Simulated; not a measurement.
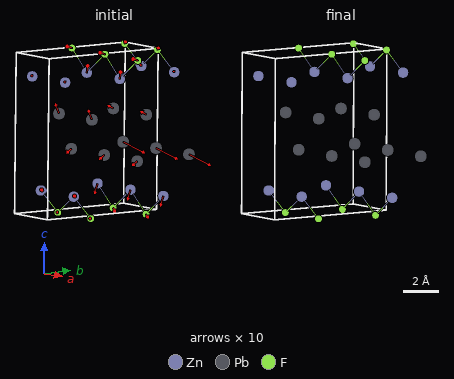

The structure of crystalline ZnPbF (a generated structure, set up in P1) (coarse preliminary run) before (left) and after (right) a relaxation, at one scale. The red arrows give the displacements (the part carried along by the change of the cell is left out), 10 times their true length.

A ball-and-stick model of the cell of the calculation, repeated 2 × 1 × 1 with one cell outlined, seen from a free direction.

The calculation used DFT PBE, scalar-relativistic, plane waves, PAW. (plane-wave cutoff 420 eV; k-point mesh 6 × 4 × 4; occupations gaussian; smearing width 0.2 eV; no spin polarisation; cell and atoms relaxed; force threshold 0.025 eV/Å; at most 60 steps)

Question: Describe what moved and what it gained.

Answer: The run was cut off at its time limit before the relaxation converged, so the last structure is only a point on the way. After 1 geometry step the energy has fallen by 0.200 eV per cell of the calculation. The largest force component goes from 0.78 to 0.19 eV/Å. Pressure: 0.41 GPa at the start and −0.36 GPa at the end. The largest move relative to the cell is that of a Pb atom, 0.17 Å along [1 2 −1]. Largest moves by element: Pb 0.17 Å, F 0.09 Å, Zn 0.09 Å. The drawn cell changes as follows: a 3.648 → 3.636 Å (−0.3 %), b 7.424 → 7.569 Å (+1.9 %), c 9.336 → 9.345 Å (+0.1 %), α 88.9° → 89.7°, γ 91.2° → 90.6°; the volume changes by +1.8 %. Near-neighbour distances that change, for instance: F–Zn 2.279 → 2.242 Å, F–Zn 2.235 → 2.205 Å, F–Zn 2.188 → 2.211 Å, F–Zn 2.142 → 2.121 Å. Bond angles that change, for instance: Zn–F–Zn 106.8° → 110.9°. The space group stays P1 (No. 1).

Limits of the set-up: layers or molecules are held without a dispersion correction, so their spacing is unreliable.

Run time: the PBE cell relaxation behind this (12 atoms in its input) was stopped at its time limit after 9.2 min of wall time on one thread of Arm Neoverse N1, with a peak memory of 0.98 GiB. Command: `dft run input.yaml --threads 1 --pin off --max-ram 2560MiB --backend cpu --events-out ev --progress --plain --runs-dir out`. The host was shared, and the program was a development build.
